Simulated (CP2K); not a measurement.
## Core excitations of water dimer

Where do the core excitations of water dimer lie (O K edge), and which settings decide that?

Program: CP2K 2026.2. Level of theory: linear-response TDDFT with core-valence separation, all-electron GAPW. Results are calculated unless marked as measured.

## (1) The structure

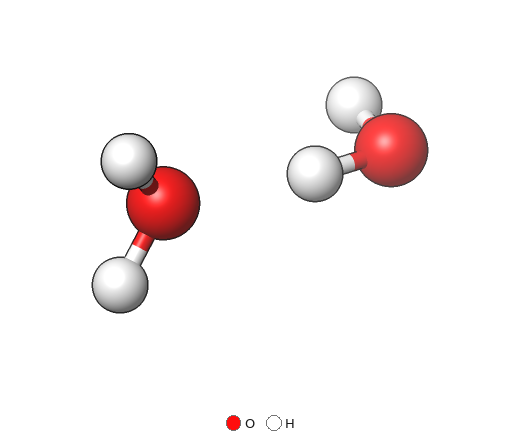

Start, viewed tilted; oxygen red, hydrogen white.

Bond lengths: O1–H3 0.973 Å, O1–H4 0.973 Å, O2–H5 0.983 Å, O2–H6 0.969 Å. Angles: H3–O1–H4 102.8°, H5–O2–H6 101.3°.

## (2) Relaxing the start structure

The start structure is a rough guess, built from the bonding pattern.

File run.inp:

```
&GLOBAL
  PROJECT mol
  RUN_TYPE GEO_OPT
  PRINT_LEVEL LOW
  PREFERRED_DIAG_LIBRARY SCALAPACK
&END GLOBAL
&MOTION
  &GEO_OPT
    OPTIMIZER BFGS
    MAX_ITER 160
    MAX_FORCE 1.0E-3
    RMS_FORCE 6.0E-4
    MAX_DR 2.0E-2
    RMS_DR 1.0E-2
  &END GEO_OPT
&END MOTION
&FORCE_EVAL
  &DFT
    BASIS_SET_FILE_NAME BASIS_MOLOPT_UZH
    POTENTIAL_FILE_NAME POTENTIAL_UZH
    CHARGE 0
    &MGRID
      CUTOFF 320
      REL_CUTOFF 40
    &END MGRID
    &SCF
      EPS_SCF 1.0E-6
      MAX_SCF 60
    &END SCF
    &XC
      &XC_FUNCTIONAL PBE
      &END XC_FUNCTIONAL
    &END XC
  &END DFT
  &SUBSYS
    &CELL
      ABC 10 10 10
      PERIODIC XYZ
    &END CELL
    &TOPOLOGY
      &CENTER_COORDINATES
      &END CENTER_COORDINATES
    &END TOPOLOGY
    &COORD
      O    -0.382600   -0.963500   -0.057500
      O     0.489800    1.644700   -0.043900
      H    -1.189800   -1.300900    0.367400
      H    -0.214100   -1.621400   -0.753800
      H     0.105800    0.743100   -0.120300
      H     1.190900    1.498000    0.608100
    &END COORD
    &KIND O
      BASIS_SET TZV2P-MOLOPT-PBE-GTH-q6
      POTENTIAL GTH-PBE-q6
    &END KIND
    &KIND H
      BASIS_SET TZV2P-MOLOPT-PBE-GTH-q1
      POTENTIAL GTH-PBE-q1
    &END KIND
  &END SUBSYS
&END FORCE_EVAL
```

Launch:

```bash
> OMP_NUM_THREADS=2 cp2k.psmp -i run.inp -o run.out
```

Numbers of over 12 decimals in the logs are rounded to 6 here.

Log:

```text
 [... set-up and first SCF ...]
    13 DIIS/Diag.  0.11E-05    0.4     0.00000082       -34.4484907970 -2.85E-12
  *** SCF run converged in    13 steps ***
  Electronic density on regular grids:        -16.0000000245       -0.0000000245
  Core density on regular grids:               15.9999999995       -0.0000000005
  Total charge density on r-space grids:       -0.0000000250
  Total charge density g-space grids:          -0.0000000250
  Overlap energy of the core charge distribution:               7.73174e-08
[...]
Total charge density on r-space grids:        0.0000002528
  Total charge density g-space grids:           0.0000002528
  Overlap energy of the core charge distribution:               7.69472e-08
  Self energy of the core charge distribution:                -88.708547
  Core Hamiltonian energy:                                     25.793551
  Hartree energy:                                              36.917150
  Exchange-correlation energy:                                 -8.452324
  Total energy:                                               -34.450170
 ENERGY| Total FORCE_EVAL ( QS ) energy [hartree]            -34.450170
```

Elapsed: 2.2 min, on 2 threads of Arm Neoverse V1, shared host; peak memory 0.6 GiB.

The optimisation converged. Bond lengths (Å): O–H 0.971 to 0.980.

## (3) O K edge, PBEh(45%), aug-cc-pVTZ

These atoms are excited: O1 (bonded to 2 H, takes 1 H bond) and O2 (bonded to 2 H, gives 1 H bond).

File run.inp:

```
&GLOBAL
  PROJECT mol
  RUN_TYPE ENERGY
  PRINT_LEVEL LOW
  PREFERRED_DIAG_LIBRARY SCALAPACK
&END GLOBAL
&FORCE_EVAL
  &DFT
    BASIS_SET_FILE_NAME EMSL_BASIS_SETS
    POTENTIAL_FILE_NAME POTENTIAL
    AUTO_BASIS RI_XAS MEDIUM
    CHARGE 0
    &MGRID
      CUTOFF 300
      REL_CUTOFF 50
      NGRIDS 5
    &END MGRID
    &QS
      METHOD GAPW
    &END QS
    &POISSON
      PERIODIC NONE
      PSOLVER WAVELET
    &END POISSON
    &SCF
      SCF_GUESS ATOMIC
      EPS_SCF 1.0E-07
      MAX_SCF 60
    &END SCF
    &XC
      &XC_FUNCTIONAL
        &HYB_GGA_XC_PBEH
          _BETA 0.45
        &END HYB_GGA_XC_PBEH
      &END XC_FUNCTIONAL
      &HF
        FRACTION 0.45
        &MEMORY
          MAX_MEMORY 4800
        &END MEMORY
      &END HF
    &END XC
    &XAS_TDP
      &DONOR_STATES
        DEFINE_EXCITED BY_INDEX
        ATOM_LIST 1 2
        STATE_TYPES 1s 1s
        N_SEARCH 2
        LOCALIZE
      &END DONOR_STATES
      TAMM_DANCOFF T
      N_EXCITED 24
      GRID O 150 200
      &KERNEL
        RI_REGION 3
        &XC_FUNCTIONAL
          &HYB_GGA_XC_PBEH
            _BETA 0.45
          &END HYB_GGA_XC_PBEH
        &END XC_FUNCTIONAL
        &EXACT_EXCHANGE
          FRACTION 0.45
        &END EXACT_EXCHANGE
      &END KERNEL
    &END XAS_TDP
    &LOCALIZE
    &END LOCALIZE
  &END DFT
  &SUBSYS
    &CELL
      ABC 12 12 12
      PERIODIC NONE
    &END CELL
    &TOPOLOGY
      &CENTER_COORDINATES
      &END CENTER_COORDINATES
    &END TOPOLOGY
    &COORD
      O    -0.405385   -1.055910   -0.045404
      O     0.523627    1.634921   -0.044773
      H    -1.275983   -1.305064    0.307236
      H    -0.275100   -1.637083   -0.814449
      H     0.214704    0.704582   -0.036704
      H     1.218136    1.658554    0.634094
    &END COORD
    &KIND O
      BASIS_SET aug-cc-pVTZ
      POTENTIAL ALL
    &END KIND
    &KIND H
      BASIS_SET aug-cc-pVTZ
      POTENTIAL ALL
    &END KIND
  &END SUBSYS
&END FORCE_EVAL
```

Log:

```text
[banner, memory and clock lines left out]
 [... set-up lines ...]
 [... banner ...]
 TOTAL NUMBERS AND MAXIMUM NUMBERS
  Total number of            - Atomic kinds:                                   2
                             - Atoms:                                          6
                             - Shell sets:                                    62
                             - Shells:                                        64
                             - Primitive Cartesian functions:                 88
                             - Cartesian basis functions:                    210
                             - Spherical basis functions:                    184
  Maximum angular momentum of the orbital basis functions:                     3
 SCF PARAMETERS         Density guess:                                    ATOMIC
                        max_scf:                                              60
                        max_scf_history:                                       0
                        max_diis:                                              4
                        eps_scf:                                        1.00E-07
                        eps_scf_history:                                0.00E+00
                        eps_diis:                                       1.00E-01
                        eps_eigval:                                     1.00E-05
                        level_shift [a.u.]:                             0.000000
                        Mixing method:                           DIRECT_P_MIXING
                        No outer SCF
 Extrapolation method: initial_guess
 Number of electrons:                                                         20
 Number of occupied orbitals:                                                 10
 Number of molecular orbitals:                                                10
 Number of orbital functions:                                                184
 Number of independent orbital functions:                                    184
 SCF WAVEFUNCTION OPTIMIZATION
  Step     Update method      Time    Convergence         Total energy    Change
     1 P_Mix/Diag. 0.40E+00    9.3     0.20535442      -152.6331031930 -1.53E+02
     2 P_Mix/Diag. 0.40E+00    2.4     0.12377125      -152.6390686592 -5.97E-03
     3 P_Mix/Diag. 0.40E+00    2.4     0.07800587      -152.6706484159 -3.16E-02
     4 DIIS/Diag.  0.11E-01    2.4     0.04867745      -152.7021860687 -3.15E-02
     5 DIIS/Diag.  0.13E-01    2.3     0.01300483      -152.7681826020 -6.60E-02
     6 DIIS/Diag.  0.32E-01    2.3     0.01188692      -152.7665239845  1.66E-03
     7 DIIS/Diag.  0.15E-01    2.4     0.00881574      -152.7680826299 -1.56E-03
     8 DIIS/Diag.  0.18E-02    2.4     0.00120095      -152.7684800786 -3.97E-04
     9 DIIS/Diag.  0.51E-03    2.4     0.00007809      -152.7684855824 -5.50E-06
    10 DIIS/Diag.  0.15E-04    2.4     0.00000655      -152.7684856535 -7.11E-08
    11 DIIS/Diag.  0.39E-05    2.4     0.00000124      -152.7684856537 -2.46E-10
    12 DIIS/Diag.  0.27E-05    2.4     0.00000062      -152.7684856537 -1.16E-11
    13 DIIS/Diag.  0.17E-05    2.4     0.00000032      -152.7684856537 -2.13E-12
    14 DIIS/Diag.  0.66E-06    2.4     0.00000011      -152.7684856537 -5.68E-13
    15 DIIS/Diag.  0.37E-06    2.4     0.00000006      -152.7684856537 -1.71E-13
  *** SCF run converged in    15 steps ***
  Electronic density on regular grids:        -15.7804410372        4.2195589628
  Core density on regular grids:               20.0000000000       -0.0000000000
  Hard and soft densities (Lebedev):         -110.0255539136     -105.8059958691
  Total Rho_soft + Rho1_hard - Rho1_soft      -19.9999990818
  Total charge density (r-space):               0.0000009182
  Total Rho_soft + Rho0_soft (g-space):         0.0000007623
  Overlap energy of the core charge distribution:               1.28622e-07
  Self energy of the core charge distribution:               -151.462136
  Core Hamiltonian energy:                                    -10.820338
  Hartree energy:                                              42.433794
  Exchange-correlation energy:                                 -4.787722
  Hartree-Fock Exchange energy:                                -8.030935
  GAPW| Exc from hard and soft atomic rho1:                    -5.677120
  GAPW| local Eh = 1 center integrals:                        -14.424028
  Total energy:                                              -152.768486
  !===========================================================================!
  !                              XAS TDP                                      !
  !    Starting TDDFPT driven X-rays absorption spectroscopy calculations     !
  !===========================================================================!
  # Create and initialize the XAS_TDP environment
 LOCALIZE| The spread relative to a set of orbitals is computed
 LOCALIZE| Orbitals to be localized: Those with index between          1 and        2
 LOCALIZE| Spread defined by the Berry phase operator
 LOCALIZE| Optimal unitary transformation generated by Jacobi algorithm
  XAS_TDP| Reference calculation: Restricted Closed-Shell Kohn-Sham
  XAS_TDP| Tamm-Dancoff Approximation (TDA): On
  XAS_TDP| Transition Dipole Representation: VELOCITY
  XAS_TDP| EPS_PGF_XAS: 1.0E-05 (= EPS_PGF_ORB)
  XAS_TDP| EPS_FILTER: 1.0E-10
  XAS_TDP| Radial Grid(s) Info: Kind,  na,  nr
                                   O, 150, 200
  XAS_TDP| RI Region's Radius:  3.00 Ang
  XAS_TDP| XC Kernel Functional(s) used for the kernel:
 [... set-up lines ...]
  XAS_TDP| Exact Exchange Kernel: Yes
  EXACT_EXCHANGE| Scale: 0.450
  EXACT_EXCHANGE| Potential : Coulomb
  EXACT_EXCHANGE| EPS_SCREENING: 1.0E-08
  XAS_TDP| Overlap matrix occupation:  1.00
  # Localizing core orbitals for better identification
    Spread Functional     sum_in -w_i ln(|z_in|^2)    sum_in w_i(1-|z_in|^2)
                          sum_in w_i(1-|z_in|^2)/n
    Initial Spread (Berry) :                 0.1070895669        0.1070162314
                                             0.0535081157
    Localization by iterative Jacobi rotation
    Localization  for spin   1 converged in      1 iterations
    Spread Functional     sum_in -w_i ln(|z_in|^2)    sum_in w_i(1-|z_in|^2)
                          sum_in w_i(1-|z_in|^2)/n
    Total Spread (Berry) :                   0.1070895008        0.1070161654
                                             0.0535080827
  # Diagonalize localized MOs wrt the KS matrix in the subspace of each excited
    atom for better donor state identification.
  # Assign the relevant subset of the    2  lowest energy MOs to excited atoms
                    Associated    Associated        Distance to   MO spread (Ang^2)
  Spin  MO index    atom index     atom kind    MO center (Ang)   -w_i ln(|z_ij|^2)
     1         1             1             O          1.443E-04           1.499E-02
     1         2             2             O          1.459E-04           1.499E-02
  # Integrating the xc kernel on the atomic grids ...
      Excited atom, natoms in RI_REGION:
                 1                    5
                 2                    4
  # Computing the RI 3-center Coulomb integrals ...
  # Computing the RI 3-center Exchange integrals for batch    1(/   1) of 2 atoms of kind: O
  # Start of calculations for donor state of type 1s for atom   1 of kind O
    The following localized MO(s) have been associated with the donor state(s)
    based on the overlap with the components of a minimal STO basis:
                                             Spin   MO index     overlap(sum)
                                                1          1          0.99970
    The next best overlap for spin 1 is 0.00000 for MO with index    1
    Mulliken population analysis retricted to the associated MO(s) yields:
                                                  Spin  MO index     charge
                                                     1         1      1.000
    Calculations done:
    First singlet XAS excitation energy (eV):                529.622882
  # Start of calculations for donor state of type 1s for atom   2 of kind O
    The following localized MO(s) have been associated with the donor state(s)
    based on the overlap with the components of a minimal STO basis:
                                             Spin   MO index     overlap(sum)
                                                1          2          1.00014
    The next best overlap for spin 1 is 0.00000 for MO with index    1
    Mulliken population analysis retricted to the associated MO(s) yields:
                                                  Spin  MO index     charge
                                                     1         2      1.001
    Calculations done:
    First singlet XAS excitation energy (eV):                529.088289
  !===========================================================================!
  !     End of TDDFPT driven X-rays absorption spectroscopy calculations      !
  !===========================================================================!
 ENERGY| Total FORCE_EVAL ( QS ) energy [hartree]           -152.768486
```

Elapsed: 54 s, on 2 threads; peak memory 1.8 GiB; 94 s of CPU time.

184 basis functions. The leading line of an atom is its first one with 35 % of the strongest within 2.5 eV of its lowest line over the strength cut. The first lines with a strength over 0.0015, states within 0.01 eV together:

| atom | energy (eV) | states | strength, one atom |
| --- | --- | --- | --- |
| O1 (bonded to 2 H, takes 1 H bond) | 529.62 | 1 | 0.0145 |
|  | 531.08 | 1 | 0.0333 |
|  | 532.43 | 1 | 0.0060 |
|  | 532.90 | 1 | 0.0109 |
|  | 533.60 | 1 | 0.0035 |
|  | 533.67 | 1 | 0.0089 |
|  | 533.77 | 1 | 0.0038 |
| O2 (bonded to 2 H, gives 1 H bond) | 529.09 | 1 | 0.0121 |
|  | 530.10 | 1 | 0.0093 |
|  | 531.13 | 1 | 0.0030 |
|  | 531.45 | 1 | 0.0050 |
|  | 531.96 | 1 | 0.0101 |
|  | 532.39 | 1 | 0.0112 |
|  | 532.49 | 1 | 0.0090 |

On this uncorrected scale the thresholds (GW2X ionisation energy less its shift, from the run below) lie at O1 533.6 and O2 531.8 eV; lines above them are discretised continuum.

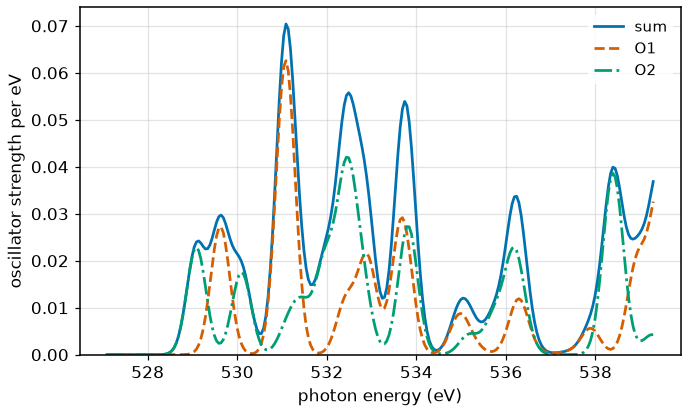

The O K spectrum of all atoms, Gaussian full width 0.5 eV.

[end of part 1 of 2]

[Banner, clock and machine lines of the logs are left out without a mark of their own.]

[Logs are printed without paths, hosts, clocks, repeated set-up lines and the standing remarks that a program may print on its own settings, such as how far it seeks lower states.]

[Hosts, paths, dates, database ids (printed as entryN), source tags and the programs' standing remarks are cut or masked in the printed files.]
